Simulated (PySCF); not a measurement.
# Core-level calculation, with input and output: GeH3Cl

GeH3Cl, SMILES [Cl][GeH3], computed with delta-SCF UKS PBE, pcX-2 on the ionised atom (unc-x2c-TZVPall on a metal), pcseg-1 elsewhere, spin-free X2C (PySCF 2.14.0).

Figures and captions count atoms from 1; the log counts them from 0 in places.

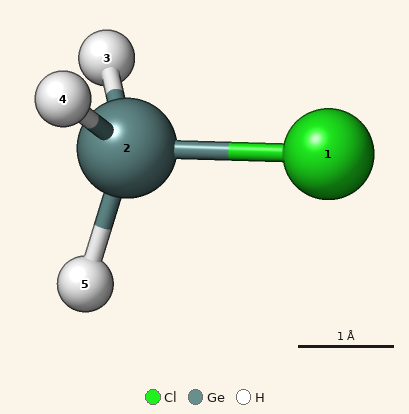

**Figure 1.** The structure (ball-and-stick view, seen at a tilt; atoms are numbered from 1 in the order of the input). Sticks mark near contacts. Bond lengths as drawn: Cl–Ge 2.15 Å and Ge–H 1.53 Å.

Input
```
{"job": {"kind": "xps", "xc": "PBE", "metal_2p": true}, "charge": 0, "multiplicity": 1}
Cl     1.467837    -0.006701    -0.006124
Ge    -0.687110     0.002891     0.002862
H     -1.132789     1.440412    -0.282971
H     -1.134300    -0.463702     1.391783
H     -1.146769    -0.962020    -1.094600
```

The first line tells a small driver script what to run in PySCF; the rest is the geometry in Å.

Machine: 4 threads of Arm Neoverse N1, 98 GiB of memory available, shared host.

What the program printed
```
ground state, core basis on atom 0 (Cl), 102 functions
  cycle   1  E = -2556.94125141  |g| = 3.07e-01
  cycle   2  E = -2556.89729527  |g| = 5.09e-01
  cycle   3  E = -2556.96608264  |g| = 3.80e-02
  cycle   4  E = -2556.96643666  |g| = 1.39e-02
  cycle   5  E = -2556.96648189  |g| = 2.44e-03
  cycle   6  E = -2556.96648105  |g| = 8.45e-04
  cycle   7  E = -2556.96647858  |g| = 1.22e-04
  E(ground) = -2556.96963756 Eh
hole in Cl 1s of atom 0
  cycle   1  E = -2451.93412618  |g| = 5.56e+00
  cycle   2  E = -2452.38759126  |g| = 2.31e+00
  cycle   3  E = -2452.92949403  |g| = 7.81e-01
  cycle   4  E = -2453.16080695  |g| = 2.38e-01
  cycle   5  E = -2453.19080823  |g| = 3.56e-02
  cycle   6  E = -2453.19130371  |g| = 1.66e-02
  cycle   7  E = -2453.19143868  |g| = 1.52e-03
  cycle   8  E = -2453.19144092  |g| = 1.80e-04
  E(ion) = -2453.19478733 Eh   <S^2> = 0.7509   hole on atom = 1.000   binding energy = 2823.858 eV
hole in Cl 2p of atom 0
  cycle   1  E = -2548.95215859  |g| = 1.67e+00
  cycle   2  E = -2548.94997174  |g| = 1.32e+00
  cycle   3  E = -2549.40129339  |g| = 1.54e-01
  cycle   4  E = -2549.41419091  |g| = 6.71e-02
  cycle   5  E = -2549.41742853  |g| = 5.57e-03
  cycle   6  E = -2549.41744805  |g| = 2.15e-03
  cycle   7  E = -2549.41745109  |g| = 3.69e-04
  E(ion) = -2549.42093536 Eh   <S^2> = 0.7515   hole on atom = 1.001   binding energy = 205.411 eV
  2p3/2 = 204.713 eV   2p1/2 = 206.376 eV
```

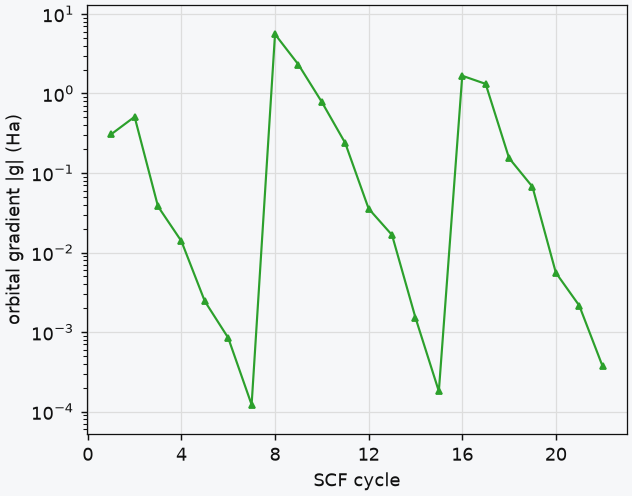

**Figure 2.** Convergence of the self-consistent field: orbital gradient |g| against the SCF cycle. All cycles printed in the log are drawn one after another.

Results in brief

```tsv
quantity	value
outcome	converged
wall time	2.7 s (CPU time 3.7 s)
peak memory	0.41 GiB
```
